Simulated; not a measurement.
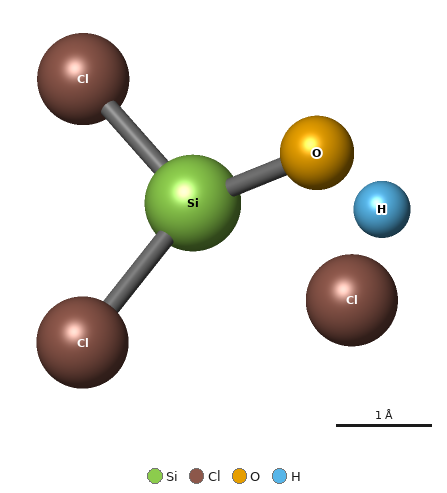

The input geometry (ball-and-stick view, seen at a tilt). Bond lengths as drawn: Cl–Si 2.04 Å and O–Si 1.62 Å.

# SiHCl3O: geometry relaxation

- system: SiHCl3O
- method: RKS B3LYP-D4/def2-SVP

The input holds or restrains some coordinates.

### Log
```
The last accepted step is kept in [file] (removed where the run ends without a failure and the disk answers)
Engine: dft, aarch64-unknown-linux-gnu
Functional definition: B3LYP
  parameter a0 = 0.2
  parameter ax = 0.72
  parameter ac = 0.81
  exchange = (1 - a0 - ax)*slater_x + ax*b88_x + a0*exact_x
  correlation = (1 - ac)*vwn_rpa_c + ac*lyp_c
884 factors; integrals over basis functions are off by at most 3.3e-4 eV
mean field evaluation 1: about -47492.1761 eV, gradient 5.4e1 eV
mean field evaluation 2: about -47456.5394 eV, gradient 1.4e2 eV
mean field evaluation 4: about -47497.5232 eV, gradient 9.2e0 eV
mean field evaluation 8: about -47497.7430 eV, gradient 3.7e-1 eV
mean field evaluation 16: about -47497.7434 eV, gradient 3.9e-5 eV
mean field -47497.74338010 eV, -1745.5098740918 hartree, gradient 3.9e-5 eV, S^2 0.000000; 0 other end points of the search recorded, 0 dependent functions left out
the calculation of the forces begins
reference -47497.74360231 eV, -1745.5098822579 hartree; 37, 37 occupied and 54, 54 virtual orbitals, 884 factors
relax step   1: F+E_penalty+E_count = -47498.12913473 eV  Δ(F+E_penalty+E_count) = +0.000e0 eV  max|allowed force component| = 5.895e-1 eV/Å  Δτ_max = 0.0000 Å  (25 SCF iters, accepted)
  distance Cl 1 - H 3 held at 1.755802 Å   reaction = -3.3164e-1 eV/Å
  distance Si 0 - Cl 1 held at 2.489993 Å   reaction = +1.4828e0 eV/Å
  distance O 2 - H 3 held at 1.273499 Å   reaction = +2.6593e0 eV/Å
these checks for a lower state are left out or cut short: starts, cluster_reference, orbital_swaps, neighbouring_geometries, increment
884 factors; integrals over basis functions are off by at most 3.3e-4 eV
mean field -47497.74715047 eV, -1745.5100126504 hartree, gradient 1.8e-5 eV, S^2 0.000000; 0 other end points of the search recorded, 0 dependent functions left out
the calculation of the forces begins
reference -47497.74737274 eV, -1745.5100208188 hartree; 37, 37 occupied and 54, 54 virtual orbitals, 884 factors
relax step   2: F+E_penalty+E_count = -47498.13623580 eV  Δ(F+E_penalty+E_count) = -7.101e-3 eV  max|allowed force component| = 3.318e-1 eV/Å  Δτ_max = 0.0142 Å  (26 SCF iters, accepted)
  distance Cl 1 - H 3 held at 1.755802 Å   reaction = -3.6994e-1 eV/Å
  distance Si 0 - Cl 1 held at 2.489993 Å   reaction = +1.5856e0 eV/Å
  distance O 2 - H 3 held at 1.273499 Å   reaction = +2.5983e0 eV/Å
these checks for a lower state are left out or cut short: starts, cluster_reference, orbital_swaps, neighbouring_geometries, increment
884 factors; integrals over basis functions are off by at most 3.3e-4 eV
mean field -47497.74937687 eV, -1745.5100944691 hartree, gradient 1.4e-5 eV, S^2 0.000000; 0 other end points of the search recorded, 0 dependent functions left out
the calculation of the forces begins
reference -47497.74959913 eV, -1745.5101026368 hartree; 37, 37 occupied and 54, 54 virtual orbitals, 884 factors
relax step   3: F+E_penalty+E_count = -47498.13820468 eV  Δ(F+E_penalty+E_count) = -1.969e-3 eV  max|allowed force component| = 2.365e-2 eV/Å  Δτ_max = 0.0076 Å  (27 SCF iters, accepted)
  distance Cl 1 - H 3 held at 1.755802 Å   reaction = -3.4003e-1 eV/Å
  distance Si 0 - Cl 1 held at 2.489993 Å   reaction = +1.5267e0 eV/Å
  distance O 2 - H 3 held at 1.273499 Å   reaction = +2.5901e0 eV/Å
these checks for a lower state are left out or cut short: starts, cluster_reference, orbital_swaps, neighbouring_geometries, increment
884 factors; integrals over basis functions are off by at most 3.3e-4 eV
mean field evaluation 32: about -47497.7494 eV, gradient 1.1e-1 eV
mean field -47497.74943159 eV, -1745.5100964800 hartree, gradient 4.1e-5 eV, S^2 0.000000; 0 other end points of the search recorded, 0 dependent functions left out
the calculation of the forces begins
reference -47497.74965388 eV, -1745.5101046491 hartree; 37, 37 occupied and 54, 54 virtual orbitals, 884 factors
relax step   4: F+E_penalty+E_count = -47498.13825107 eV  Δ(F+E_penalty+E_count) = -4.639e-5 eV  max|allowed force component| = 1.457e-3 eV/Å  Δτ_max = 0.0017 Å  (20 SCF iters, accepted)
  distance Cl 1 - H 3 held at 1.755802 Å   reaction = -3.3754e-1 eV/Å
  distance Si 0 - Cl 1 held at 2.489993 Å   reaction = +1.5213e0 eV/Å
  distance O 2 - H 3 held at 1.273499 Å   reaction = +2.5879e0 eV/Å
```

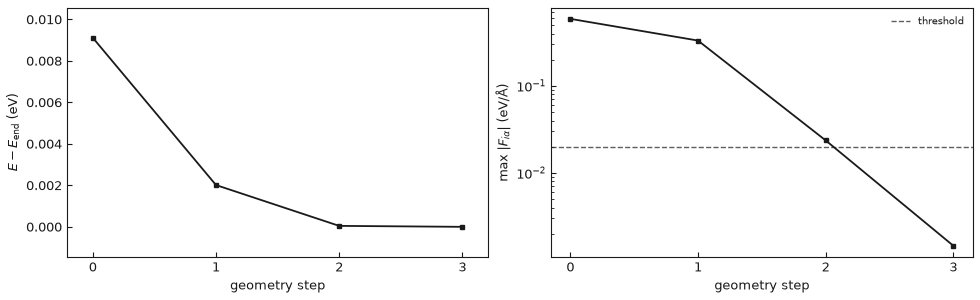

Progress of the restrained relaxation, step by step (the first geometry is step 0 here and step 1 in the log).

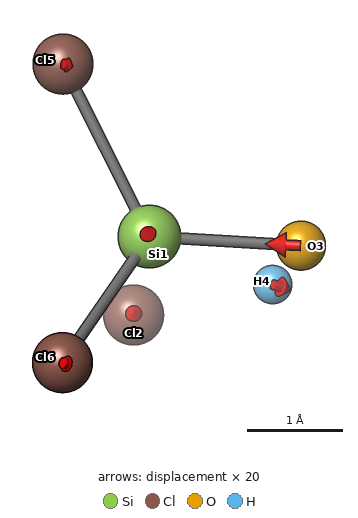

The starting structure with the displacements as red arrows, magnified 20 times (ball-and-stick view, seen at a tilt). The two geometries are laid on each other by the best rigid fit. O3 moves most after the best rigid fit: 0.020 Å. Largest moves by element: O 0.020 Å, H 0.012 Å, Si 0.009 Å, Cl 0.009 Å. Among the contacts that change: Si1–O3 1.619 → 1.604 Å, Si1–Cl5 2.035 → 2.027 Å. After 3 geometry steps the energy has fallen by 0.009 eV. The largest force component left free by the constraints goes from 0.59 to 0.0015 eV/Å. (Atoms are counted from 1 in the order of the input.)

```
884 factors; integrals over basis functions are off by at most 3.3e-4 eV
mean field -47497.74943159 eV, -1745.5100964800 hartree, gradient 4.1e-5 eV, S^2 0.000000; 1 other end points of the search recorded, 0 dependent functions left out
the calculation of the forces begins
reference -47497.74965388 eV, -1745.5101046491 hartree; 37, 37 occupied and 54, 54 virtual orbitals, 884 factors
Total energy: -47498.13847337 eV, -1745.5243935017 hartree
Atom 0 at     0.269939     0.251997     0.339603 Å, force    -1.116768    -0.283832    -0.992702 eV/Å
Atom 1 at    -1.557662    -0.214709    -1.285858 Å, force     0.861100     0.490165     0.912926 eV/Å
Atom 2 at     0.771412    -1.212212    -0.079944 Å, force    -2.029282    -0.141362    -1.600415 eV/Å
Atom 3 at    -0.227248    -1.281260    -0.867161 Å, force     2.285067    -0.065484     1.679863 eV/Å
Atom 4 at     1.289205     1.892762    -0.275924 Å, force    -0.000910    -0.000462     0.001457 eV/Å
Atom 5 at    -0.545547     0.563622     2.169283 Å, force     0.000793     0.000974    -0.001129 eV/Å
Dipole moment:     0.083658     0.251167     0.199331 e Å
```

### Trajectory as extended XYZ (Å, eV, eV/Å), 4 frames, from step=1 to step=4
```
6
Properties=species:S:1:pos:R:3:forces:R:3 step=1 energy=-47498.12914
Si    0.2644    0.2481    0.3340   -0.8742  -0.5395  -0.9515
Cl   -1.5631   -0.2164   -1.2922    0.9173   0.5098   0.9680
O     0.7797   -1.2298   -0.0818   -2.3380   0.5052  -1.4887
H    -0.2263   -1.2701   -0.8615    2.3348  -0.2828   1.6062
Cl    1.2893    1.8987   -0.2727   -0.0830  -0.1430   0.0190
Cl   -0.5439    0.5697    2.1742    0.0431  -0.0498  -0.1531
6
Properties=species:S:1:pos:R:3:forces:R:3 step=2 energy=-47498.13624
Si    0.2728    0.2543    0.3433   -1.0574  -0.6274  -1.1351
Cl   -1.5555   -0.2099   -1.2820    0.8559   0.4951   0.9121
O     0.7738   -1.2191   -0.0813   -2.1424   0.1981  -1.5044
H    -0.2269   -1.2800   -0.8667    2.3138  -0.0865   1.6931
Cl    1.2870    1.8934   -0.2821    0.0127   0.0082   0.0209
Cl   -0.5512    0.5614    2.1689    0.0174   0.0125   0.0133
6
Properties=species:S:1:pos:R:3:forces:R:3 step=3 energy=-47498.13821
Si    0.2696    0.2523    0.3396   -1.1105  -0.3098  -1.0025
Cl   -1.5579   -0.2144   -1.2860    0.8631   0.4898   0.9145
O     0.7720   -1.2120   -0.0793   -2.0392  -0.1314  -1.6027
H    -0.2270   -1.2799   -0.8663    2.2866  -0.0772   1.6750
Cl    1.2888    1.8915   -0.2764    0.0100   0.0214  -0.0052
Cl   -0.5454    0.5627    2.1684   -0.0100   0.0072   0.0209
6
Properties=species:S:1:pos:R:3:forces:R:3 step=4 energy=-47498.13825
Si    0.2699    0.2520    0.3396   -1.1168  -0.2838  -0.9927
Cl   -1.5577   -0.2147   -1.2859    0.8611   0.4902   0.9129
O     0.7714   -1.2122   -0.0799   -2.0293  -0.1414  -1.6004
H    -0.2272   -1.2813   -0.8672    2.2851  -0.0655   1.6799
Cl    1.2892    1.8928   -0.2759   -0.0009  -0.0005   0.0015
Cl   -0.5455    0.5636    2.1693    0.0008   0.0010  -0.0011
```

This output came from the following input.

### Input
```yaml
crystal:
  periodic: [false, false, false]
  atoms:
    - { symbol: Si, position_ang: [0.264374, 0.248128, 0.334028] }
    - { symbol: Cl, position_ang: [-1.563088, -0.216399, -1.292214] }
    - { symbol: O, position_ang: [0.779745, -1.229763, -0.081778] }
    - { symbol: H, position_ang: [-0.226315, -1.270149, -0.861529] }
    - { symbol: Cl, position_ang: [1.289329, 1.898722, -0.272679] }
    - { symbol: Cl, position_ang: [-0.543946, 0.569661, 2.174172] }
basis:
  gaussian: { orbitals: def2-SVP }
hamiltonian:
  xc: { name: B3LYP }
  dispersion: d4
output:
  forces: true
relax:
  f_tol: 0.02
  max_steps: 120
  constraints: [{ distance: [1, 3] }, { distance: [0, 1] }, { distance: [2, 3] }]
  escape_saddle: false
```

Run as:
```bash
dft run input.yaml --threads 1 --pin off --max-ram 2560MiB --backend cpu --events-out ev --progress --plain --runs-dir out
```

### Results in brief

```json
{"quantity": "outcome", "value": "converged under the restraints of the input"}
{"quantity": "total energy", "value": "−47498.1385 eV"}
{"quantity": "mean-field energy", "value": "−47497.7497 eV"}
{"quantity": "largest force (length of the vector) at the end, held atoms and coordinates included", "value": "2.837 eV/Å"}
{"quantity": "hardware", "value": "1 thread of Arm Neoverse V2, 24 GiB of memory available, shared host"}
{"quantity": "wall time", "value": "18 s"}
{"quantity": "peak memory", "value": "0.2 GiB"}
```
